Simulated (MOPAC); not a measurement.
# CH3BBr2O (SMILES COB(Br)Br): PM3

Wanted: a geometry optimisation of CH3BBr2O. 

Program for the calculation: MOPAC 23.2.5.

2 further runs of the same task are left out: 2 set aside as unsound or not needed.

### Step 1. The structure to begin with

The species is CH3BBr2O (8 atoms), meant as a singlet with charge 0. As SMILES, `COB(Br)Br`. All atoms were displaced at random from a relaxed shape. The run starts from this shape.

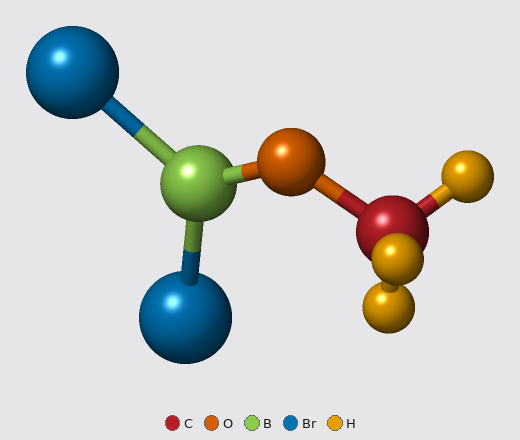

The structure, seen from a chosen angle (carbon red, oxygen orange, boron green, bromine blue, hydrogen amber).

### Step 2. A geometry optimisation at PM3

Contents of run.mop:

```
PRECISE BONDS GNORM=0.01 CYCLES=300 DISP PM3 AUX(PRECISION=6) THREADS=1
CH3BBr2O, PM3

C     -0.949213 +1    -0.528377 +1    -0.462043 +1
O      0.185731 +1    -0.541253 +1     0.379447 +1
B      1.069478 +1     0.436227 +1     0.564320 +1
Br     2.498773 +1     0.124901 +1     1.805936 +1
Br     0.993247 +1     2.111098 +1    -0.344280 +1
H     -0.856511 +1    -1.379808 +1    -1.139517 +1
H     -1.839597 +1    -0.654604 +1     0.169653 +1
H     -0.993966 +1     0.404118 +1    -1.023046 +1
```

Command:

```console
$ mopac run.mop
```

run.out:

```text
MOPAC v23.2.5
PM3 CALCULATION RESULTS
[...]
 *  GNORM      - EXIT WHEN GRADIENT NORM DROPS BELOW 0.010
[...]
           Empirical Formula: C H3 O B Br2  =     8 atoms
      MOLECULAR POINT GROUP   :   Cs
[...]
 CYCLE:     1 TIME:   0.004 TIME LEFT:  2.00D  GRAD.:    86.651 HEAT: -88.39657
[...]
 CYCLE:    47 TIME:   0.000 TIME LEFT:  2.00D  GRAD.:     0.007 HEAT: -97.88766
[...]
     SCF FIELD WAS ACHIEVED
[...]
                              SUM =        -97.88766 KCAL/MOL = FINAL HEAT OF FORMATION
          TOTAL ENERGY            =      -1264.11432 EV
          ELECTRONIC ENERGY       =      -3336.01374 EV
          CORE-CORE REPULSION     =       2071.89942 EV
          COSMO AREA              =        132.15 SQUARE ANGSTROMS
          COSMO VOLUME            =        121.89 CUBIC ANGSTROMS
          GRADIENT NORM           =          0.00722          =       0.00255 PER ATOM
          IONIZATION POTENTIAL    =         11.583788 EV
          HOMO LUMO ENERGIES (EV) =        -11.584 -0.233
          NO. OF FILLED LEVELS    =         15
          MOLECULAR WEIGHT        =        201.6521         POINT GROUP:  Cs
[...]
                             CARTESIAN COORDINATES
   1    C       -0.945014091    -0.516798508    -0.467911464
   2    O        0.163692059    -0.586915516     0.406188087
   3    B        1.041014984     0.406506059     0.559702092
   4   Br        2.410665799     0.264024879     1.668055608
   5   Br        1.098667206     1.993059565    -0.210656462
   6    H       -0.831230446    -1.347667249    -1.170923273
   7    H       -1.832923499    -0.666076916     0.154061786
   8    H       -1.013543824     0.435003545    -1.009306841
           Empirical Formula: C H3 O B Br2  =     8 atoms
      MOLECULAR POINT GROUP   :   Cs
[...]
              NET ATOMIC CHARGES AND DIPOLE CONTRIBUTIONS
  ATOM NO.   TYPE          CHARGE      No. of ELECS.   s-Pop       p-Pop
    1          C           0.049687        3.9503     1.13792     2.81239
    2          O          -0.059016        6.0590     1.73234     4.32667
    3          B          -0.140582        3.1406     1.05514     2.08544
    4         Br           0.045556        6.9544     1.82287     5.13158
    5         Br          -0.059112        7.0591     1.80335     5.25576
    6          H           0.053458        0.9465     0.94654
    7          H           0.053444        0.9466     0.94656
    8          H           0.056566        0.9434     0.94343
 DIPOLE           X         Y         Z       TOTAL
 POINT-CHG.    -1.719    -1.138    -0.715     2.182
 HYBRID        -0.552    -0.222    -0.303     0.668
 SUM           -2.271    -1.361    -1.019     2.837
[...]
 * JOB ENDED NORMALLY *
[...]
```

It took 0.12 s on 1 thread of Arm Neoverse V1, shared host.

Step by step:

```
step  energy from the first frame kept (eV)  largest force (eV/Å)
   0                                 0.0000                2.5530
   2                                -0.3137                1.4499
   4                                -0.3297                2.3016
   6                                -0.3910                0.6161
   8                                -0.4021                0.4379
  10                                -0.4071                0.2687
  12                                -0.4100                0.1410
  14                                -0.4114                0.0627
  16                                -0.4115                0.0117
  18                                -0.4115                0.0029
  20                                -0.4115                0.0044
  22                                -0.4115                0.0058
  24                                -0.4115                0.0043
  26                                -0.4115                0.0034
  28                                -0.4115                0.0057
  30                                -0.4115                0.0065
  32                                -0.4115                0.0099
  34                                -0.4116                0.0025
  36                                -0.4116                0.0042
  38                                -0.4116                0.0044
  40                                -0.4116                0.0005
  42                                -0.4116                0.0005
  44                                -0.4116                0.0003
  46                                -0.4116                0.0002
```

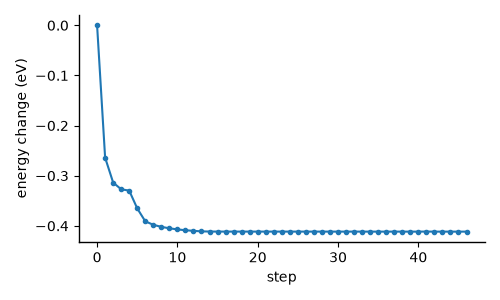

Energy along the run.

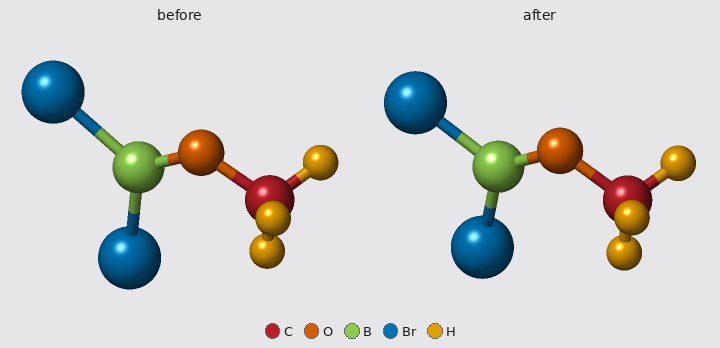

Before and after, at one scale.

After the run. Bond lengths: C1–O2 1.414 Å, O2–B3 1.334 Å, B3–Br4 1.768 Å, B3–Br5 1.765 Å, C1–H6 1.094 Å, C1–H7 1.094 Å, C1–H8 1.097 Å. Angles: C1–O2–B3 123.4°, O2–B3–Br4 121.4°, O2–B3–Br5 129.8°, Br4–B3–Br5 108.7°, O2–C1–H6 106.1°, O2–C1–H7 106.2°, O2–C1–H8 113.4°, H6–C1–H7 110.2°, H6–C1–H8 110.4°, H7–C1–H8 110.4°.

### Step 3. What came out

Level: PM3.

```
               quantity           value
total energy at the end    -46.45534 Eh
          dipole moment          2.84 D
            HOMO energy       -11.58 eV
            LUMO energy        -0.23 eV
          HOMO–LUMO gap        11.35 eV
      heat of formation  -97.9 kcal/mol
```

What this shows: At the final geometry: Bond lengths: C1–O2 1.414 Å, O2–B3 1.334 Å, B3–Br4 1.768 Å, B3–Br5 1.765 Å, C1–H6 1.094 Å, C1–H7 1.094 Å, C1–H8 1.097 Å. Angles: C1–O2–B3 123.4°, O2–B3–Br4 121.4°, O2–B3–Br5 129.8°, Br4–B3–Br5 108.7°, O2–C1–H6 106.1°, O2–C1–H7 106.2°, O2–C1–H8 113.4°, H6–C1–H7 110.2°, H6–C1–H8 110.4°, H7–C1–H8 110.4°. The optimisation took 46 steps and changed the energy by -0.412 eV.
